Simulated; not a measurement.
# Nudged elastic band of AgC$_{18}$ (part 3 of 3)

AgC$_{18}$ (slab, 19 atoms in the cell); DFT PBEsol, scalar-relativistic, plane waves, PAW, spin-polarised; cutoff 420 eV, 2×2×1 k-mesh, Fermi–Dirac smearing of 0.02 eV, collinear spins. One setting was made poor on purpose. It belongs to a series of runs on one base structure; here: band between the two ends.

Geometry of the input (Å; fractional positions):
```
7.3980  0.0000  0.0000
-3.6990  6.4069  0.0000
0.0000  0.0000  12.0000
C  -0.0044  -0.0078  0.0808
C  0.2178  0.1029  0.0808
C  -0.0062  0.3248  0.0838
C  0.2178  0.4368  0.0900
C  -0.0043  0.6592  0.0808
C  0.2177  0.7705  0.0808
C  0.3291  -0.0075  0.0799
C  0.5512  0.1035  0.0803
C  0.3299  0.3248  0.0839
C  0.5515  0.4368  0.0808
C  0.3299  0.6608  0.0838
C  0.5516  0.7704  0.0807
C  0.6623  -0.0075  0.0799
C  0.8840  0.1030  0.0808
C  0.6622  0.3255  0.0799
C  0.8841  0.4367  0.0808
C  0.6624  0.6591  0.0808
C  0.8845  0.7702  0.0807
Ag 0.2191  0.4360  0.2856
```

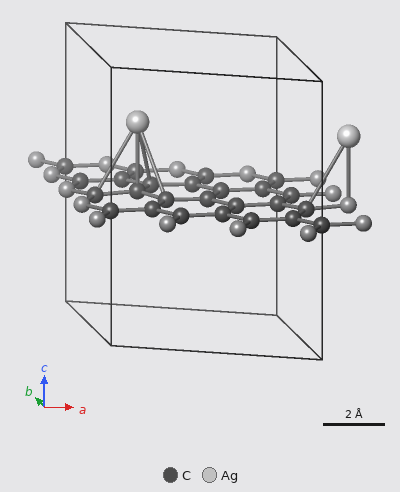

Fig. 1: The starting structure (ball-and-stick view of the cell of the calculation, with the vacuum cut short, seen slightly off an axis; neighbours outside the cell are drawn fainter).

Output, continued:
```
  k-point 0 ↑: bands = ["-91.7465", "-55.3407", "-55.2780", "-55.2755", "-19.9040", "-17.4300", "-17.3977", "-17.2906", "-17.2862", "-17.2675", "-17.1983", "-12.9981", "-12.9774", "-12.9374", "-12.8888", "-11.0348", "-11.0029", "-10.0908", "-10.0591", "-10.0270", "-10.0134", "-9.9810", "-9.9226", "-8.2293", "-6.2737", "-6.2694", "-6.2153", "-6.1753", "-6.1081", "-6.0929", "-5.7658", "-5.5364", "-5.2141", "-5.0919", "-5.0512", "-4.9404", "-4.2177", "-4.1912", "-4.1663", "-4.0863", "-4.0059", "-3.4206", "-3.3474", "-0.7050", "-0.5006", "-0.4626", "-0.3154", "-0.1556", "3.2303", "3.4602", "3.5553", "3.6356", "4.3758", "4.4232", "4.4624", "4.5496", "4.6222", "4.6423", "4.6522", "5.9555", "5.9640", "6.2048", "6.2677", "6.9371", "6.9432"]
  k-point 1 ↑: bands = ["-91.7465", "-55.3407", "-55.2780", "-55.2755", "-19.2942", "-19.2059", "-17.9787", "-17.9166", "-15.5018", "-15.4806", "-15.4568", "-15.4061", "-14.6052", "-13.6782", "-11.8431", "-11.7781", "-11.7622", "-11.7435", "-8.5251", "-8.5076", "-8.4266", "-8.4164", "-8.1462", "-8.0556", "-7.6368", "-7.2946", "-6.8935", "-6.8364", "-6.7914", "-6.0439", "-5.8356", "-5.7493", "-5.7107", "-4.6076", "-4.5708", "-4.5097", "-4.3757", "-4.2756", "-4.2330", "-4.2319", "-3.0356", "-3.0210", "-3.0173", "-2.9468", "-2.6585", "-0.4010", "1.1888", "1.9273", "1.9600", "2.1233", "2.1282", "2.7668", "3.4875", "4.0760", "4.2478", "4.4353", "4.9453", "5.0264", "5.9011", "5.9468", "6.0655", "6.1175", "6.5643", "6.5758", "6.8898"]
  k-point 2 ↑: bands = ["-91.7465", "-55.3407", "-55.2780", "-55.2755", "-19.3057", "-19.1916", "-17.9708", "-17.9298", "-15.4977", "-15.4843", "-15.4484", "-15.4108", "-14.6221", "-13.6390", "-11.8421", "-11.8301", "-11.7602", "-11.7256", "-8.5317", "-8.4903", "-8.4349", "-8.4002", "-8.1898", "-8.1181", "-7.6209", "-7.2736", "-6.8644", "-6.7985", "-6.7688", "-5.9650", "-5.9431", "-5.7406", "-5.6410", "-4.6844", "-4.5417", "-4.4655", "-4.3964", "-4.3242", "-4.2701", "-4.1954", "-3.0331", "-3.0243", "-3.0046", "-2.9205", "-2.7348", "-0.3697", "1.1603", "1.9232", "1.9989", "2.1328", "2.1568", "2.6879", "3.5506", "4.0742", "4.2422", "4.4266", "4.9478", "5.0182", "5.8609", "5.9504", "6.0851", "6.1533", "6.5694", "6.5860", "6.7350"]
  k-point 3 ↓: bands = ["-91.7496", "-55.3388", "-55.2723", "-55.2688", "-19.3058", "-19.1971", "-17.9712", "-17.9356", "-15.4966", "-15.4891", "-15.4509", "-15.4166", "-14.6272", "-13.6398", "-11.8427", "-11.8317", "-11.7630", "-11.7311", "-8.5313", "-8.4895", "-8.4380", "-8.4022", "-8.1928", "-8.1215", "-7.6134", "-7.2823", "-6.8645", "-6.7998", "-6.7699", "-5.9616", "-5.9444", "-5.7414", "-5.6428", "-4.6654", "-4.5388", "-4.3912", "-4.3270", "-4.2247", "-4.1749", "-4.1056", "-3.0320", "-3.0263", "-2.9821", "-2.9016", "-2.7349", "0.1617", "1.1766", "1.9423", "2.0205", "2.1251", "2.1490", "2.9347", "3.9046", "4.1780", "4.5166", "4.6354", "5.0916", "5.2997", "5.8544", "5.9648", "6.1817", "6.2351", "6.8097", "6.8861", "6.9347"]
this run last wrote the band of iteration 8 to [file]
--- NEB band (5 images, 8 band iterations, 663 SCF iterations) ---
  forward barrier  = 0.009521 eV
  backward barrier = 0.009521 eV
  lagrangian_above_aufbau_ev (what the smearing adds, to first order; not taken off the barriers): saddle image -0.008639 eV, end points -0.009265 and -0.009265 eV
  climbing image's point = of an order that was not read
  energies are F+E_penalty+E_count in eV, relative to image 0
  image     s (Å)  Δ vs image 0  max|band force component| (eV/Å)     M (μB)  M_abs (μB)
      0    0.0000      0.000000                                 —    +0.7209      1.5631
  *   1    0.6413      0.009521                          3.263e-2    +0.4702      0.6943
      2    1.3645      0.000202                          2.038e-2    -0.7195      1.5576
      3    2.0879      0.009407                          1.561e-2    -0.4701      0.6493
      4    2.8114      0.000000                                 —    +0.7209      1.5621
  climbing-image geometry (image 1):
  cell:  # Å, volume = 568.7750 Å³
    - [7.398, 0.0, 0.0]
    - [-3.699, 6.406856, 0.0]
    - [0.0, 0.0, 12.0]
  atoms:
    - { symbol: C, position: [-0.0023779936969040997, -0.008261921123756987, 0.08080731308000962] }
    - { symbol: C, position: [0.21913010642722242, 0.10277868137085852, 0.08032502506634634] }
    - { symbol: C, position: [-0.0036725061510534673, 0.32312221152843484, 0.08241573607903915] }
    - { symbol: C, position: [0.21866946330394285, 0.4338515595314756, 0.08829951669597193] }
    - { symbol: C, position: [-0.0037145350118897857, 0.6574854732081913, 0.08063944703334822] }
    - { symbol: C, position: [0.2202458134489491, 0.7706559975067522, 0.08232240671743414] }
    - { symbol: C, position: [0.33123882020478135, -0.009012844219782554, 0.08032180196617685] }
    - { symbol: C, position: [0.5528152420929476, 0.10215165294135592, 0.08080280282569997] }
    - { symbol: C, position: [0.33023477776056503, 0.32313823418734516, 0.08246088621889928] }
    - { symbol: C, position: [0.5541559488340211, 0.4364113772581824, 0.0806641833125635] }
    - { symbol: C, position: [0.3317670229057533, 0.6600575046808631, 0.0879498305978096] }
    - { symbol: C, position: [0.5538485075645627, 0.7706301741584902, 0.0824106790634157] }
    - { symbol: C, position: [0.6632106406067748, -0.008984709462981973, 0.08037572786486546] }
    - { symbol: C, position: [0.8871163314385719, 0.10279298398947875, 0.08035409042703384] }
    - { symbol: C, position: [0.6642966868501635, 0.32510857804222676, 0.08035145610281944] }
    - { symbol: C, position: [0.88568098096441, 0.43639650024409127, 0.08059461509217483] }
    - { symbol: C, position: [0.6646508675932431, 0.6574614962377818, 0.08074630607402919] }
    - { symbol: C, position: [0.8861348803498393, 0.7687757093246914, 0.08045788030120875] }
    - { symbol: Ag, position: [0.2701587520140994, 0.537022668096302, 0.28269972548115413] }
```

The last band as extended XYZ (Å, eV, eV/Å):
```
19
Lattice="7.3980 0.0000 0.0000 -3.6990 6.4069 0.0000 0.0000 0.0000 12.0000" Properties=species:S:1:pos:R:3:forces:R:3 image=0 energy=-11959.28360
C    -0.0037   -0.0499    0.9695   -0.0113   0.0008   0.0027
C     1.2304    0.6595    0.9698    0.0080   0.0104  -0.0006
C    -1.2473    2.0810    1.0056   -0.0084  -0.0067   0.0033
C    -0.0044    2.7985    1.0798    0.0143   0.0065   0.0026
C    -2.4704    4.2233    0.9699   -0.0084  -0.0178  -0.0013
C    -1.2393    4.9365    0.9691    0.0146   0.0078   0.0026
C     2.4628   -0.0482    0.9592    0.0002  -0.0038   0.0002
C     3.6949    0.6631    0.9640    0.0023  -0.0109   0.0001
C     1.2393    2.0812    1.0067   -0.0046  -0.0041  -0.0036
C     2.4646    2.7983    0.9700    0.0088   0.0055  -0.0017
C    -0.0039    4.2336    1.0052   -0.0078  -0.0014  -0.0007
C     1.2305    4.9362    0.9690    0.0011   0.0134   0.0029
C     4.9272   -0.0479    0.9590   -0.0075  -0.0090   0.0012
C     6.1589    0.6599    0.9697    0.0079   0.0014  -0.0041
C     3.6953    2.0852    0.9591   -0.0106   0.0097   0.0041
C     4.9249    2.7980    0.9698    0.0014   0.0124  -0.0038
C     2.4624    4.2230    0.9698   -0.0010  -0.0137  -0.0021
C     3.6949    4.9343    0.9679    0.0031  -0.0009   0.0011
Ag    0.0082    2.7934    3.4266   -0.0020   0.0004  -0.0029
19
Lattice="7.3980 0.0000 0.0000 -3.6990 6.4069 0.0000 0.0000 0.0000 12.0000" Properties=species:S:1:pos:R:3:forces:R:3 image=1 energy=-11959.27408
C     0.0130   -0.0529    0.9697   -0.0042  -0.0074   0.0003
C     1.2409    0.6585    0.9639   -0.0152   0.0327   0.0007
C    -1.2224    2.0702    0.9890    0.0186  -0.0291   0.0013
C     0.0129    2.7796    1.0596   -0.0065   0.0066   0.0201
C    -2.4595    4.2124    0.9677   -0.0209  -0.0278  -0.0003
C    -1.2213    4.9375    0.9879    0.0200   0.0182   0.0000
C     2.4838   -0.0577    0.9639    0.0224  -0.0210  -0.0001
C     3.7119    0.6545    0.9696   -0.0008  -0.0033  -0.0013
C     1.2478    2.0703    0.9895   -0.0105  -0.0323  -0.0027
C     2.4854    2.7960    0.9680    0.0230   0.0226  -0.0007
C     0.0129    4.2289    1.0554    0.0000   0.0141   0.0005
C     1.2468    4.9373    0.9889   -0.0182   0.0267  -0.0025
C     4.9397   -0.0576    0.9645   -0.0178  -0.0304  -0.0027
C     6.1827    0.6586    0.9642    0.0136   0.0305  -0.0006
C     3.7119    2.0829    0.9642   -0.0055   0.0012   0.0023
C     4.9380    2.7959    0.9671   -0.0156   0.0261   0.0003
C     2.4851    4.2123    0.9690    0.0191  -0.0235  -0.0054
C     3.7119    4.9254    0.9655   -0.0016  -0.0047   0.0009
Ag    0.0122    3.4406    3.3924   -0.0002   0.0006  -0.0104
19
Lattice="7.3980 0.0000 0.0000 -3.6990 6.4069 0.0000 0.0000 0.0000 12.0000" Properties=species:S:1:pos:R:3:forces:R:3 image=2 energy=-11959.28340
C     0.0305   -0.0660    0.9644   -0.0042   0.0026  -0.0004
C     1.2624    0.6457    0.9598    0.0034  -0.0091  -0.0007
C    -1.2036    2.0669    0.9690   -0.0104  -0.0049   0.0011
C     0.0298    2.7696    1.0066    0.0194  -0.0010  -0.0012
C    -2.4382    4.2046    0.9690   -0.0141   0.0097   0.0002
C    -1.2123    4.9228    1.0054    0.0032   0.0005   0.0000
C     2.4959   -0.0631    0.9697   -0.0166  -0.0042   0.0009
C     3.7287    0.6466    0.9701    0.0202  -0.0015  -0.0004
C     1.2658    2.0662    0.9703   -0.0202   0.0075  -0.0001
C     2.4972    2.7809    0.9703    0.0097   0.0066  -0.0009
C     0.0307    4.2056    1.0796   -0.0077  -0.0015   0.0010
C     1.2732    4.9235    1.0054    0.0117  -0.0122  -0.0002
C     4.9644   -0.0640    0.9697   -0.0144   0.0090  -0.0004
C     6.1965    0.6449    0.9590    0.0093   0.0055   0.0016
C     3.7294    2.0696    0.9681   -0.0046   0.0021  -0.0004
C     4.9615    2.7816    0.9690    0.0074  -0.0075   0.0009
C     2.5002    4.2054    0.9702   -0.0168  -0.0043  -0.0018
C     3.7287    4.9182    0.9597    0.0190  -0.0029   0.0000
Ag    0.0010    4.1676    3.4247    0.0058   0.0059   0.0007
19
Lattice="7.3980 0.0000 0.0000 -3.6990 6.4069 0.0000 0.0000 0.0000 12.0000" Properties=species:S:1:pos:R:3:forces:R:3 image=3 energy=-11959.27419
C     0.0118   -0.0593    0.9694   -0.0102  -0.0044  -0.0003
C     1.2488    0.6549    0.9647    0.0110   0.0065  -0.0003
C    -1.2199    2.0830    0.9639   -0.0014   0.0066   0.0005
C     0.0056    2.7828    0.9896   -0.0060   0.0028  -0.0006
C    -2.4478    4.2099    0.9635    0.0038  -0.0060   0.0020
C    -1.2291    4.9212    0.9891    0.0031  -0.0055   0.0004
C     2.4797   -0.0503    0.9677   -0.0033   0.0028   0.0015
C     3.7059    0.6575    0.9681   -0.0019   0.0025  -0.0008
C     1.2535    2.0736    0.9683    0.0004  -0.0059  -0.0018
C     2.4795    2.7816    0.9684    0.0045  -0.0048  -0.0015
C     0.0027    4.2067    1.0598   -0.0156  -0.0079   0.0012
C     1.2579    4.9312    1.0584    0.0096   0.0125   0.0005
C     4.9538   -0.0522    0.9891   -0.0024   0.0004  -0.0024
C     6.1790    0.6478    0.9640    0.0039  -0.0005   0.0002
C     3.7105    2.0761    0.9650   -0.0097  -0.0036   0.0004
C     4.9475    2.7903    0.9694    0.0105   0.0059   0.0002
C     2.4889    4.2171    0.9891    0.0017  -0.0038  -0.0023
C     3.7078    4.9283    0.9637    0.0017   0.0025   0.0005
Ag    0.6141    4.5605    3.3886   -0.0001  -0.0001   0.0027
19
Lattice="7.3980 0.0000 0.0000 -3.6990 6.4069 0.0000 0.0000 0.0000 12.0000" Properties=species:S:1:pos:R:3:forces:R:3 image=4 energy=-11959.28360
C    -0.0036   -0.0483    0.9698   -0.0010  -0.0137  -0.0021
C     1.2289    0.6630    0.9679    0.0031  -0.0009   0.0011
C    -1.2378    2.0877    0.9590   -0.0075  -0.0090   0.0012
C    -0.0061    2.7956    0.9697    0.0079   0.0014  -0.0041
C    -2.4697    4.2208    0.9591   -0.0106   0.0097   0.0041
C    -1.2401    4.9336    0.9698    0.0014   0.0124  -0.0038
C     2.4616   -0.0480    0.9699   -0.0084  -0.0178  -0.0013
C     3.6927    0.6652    0.9691    0.0146   0.0078   0.0026
C     1.2293    2.0857    0.9695   -0.0113   0.0007   0.0027
C     2.4634    2.7951    0.9698    0.0080   0.0104  -0.0006
C    -0.0143    4.2167    1.0056   -0.0084  -0.0067   0.0033
C     1.2286    4.9341    1.0798    0.0143   0.0065   0.0026
C     4.9281   -0.0376    1.0052   -0.0078  -0.0014  -0.0007
C     6.1625    0.6649    0.9690    0.0011   0.0134   0.0029
C     3.6958    2.0874    0.9592    0.0002  -0.0038   0.0002
C     4.9279    2.7987    0.9640    0.0023  -0.0109   0.0001
C     2.4723    4.2168    1.0067   -0.0046  -0.0041  -0.0036
C     3.6976    4.9339    0.9700    0.0088   0.0055  -0.0017
Ag    1.2412    4.9290    3.4266   -0.0020   0.0004  -0.0029
```

Summary:

```csv
quantity,value
outcome,converged
"highest image above the start",0.009 eV
"highest image above the end",0.009 eV
electrons treated,91
hardware,"2 threads of Arm Neoverse V2, 24 GiB of memory available, shared host"
wall time,14 min (CPU time 19 min)
peak memory,1.7 GiB
```

Remarks:

The electronic state found may not be the lowest one. The program warns: the magnetisation did not meet its threshold; a screening estimate came out negative during mixing; starting moments were lost or changed. A deliberately poor setting: few iterations. The k-point mesh may be coarse for a cell of this size, so the results may not be converged. Whether the highest image is a saddle point, and of what order, was not checked.
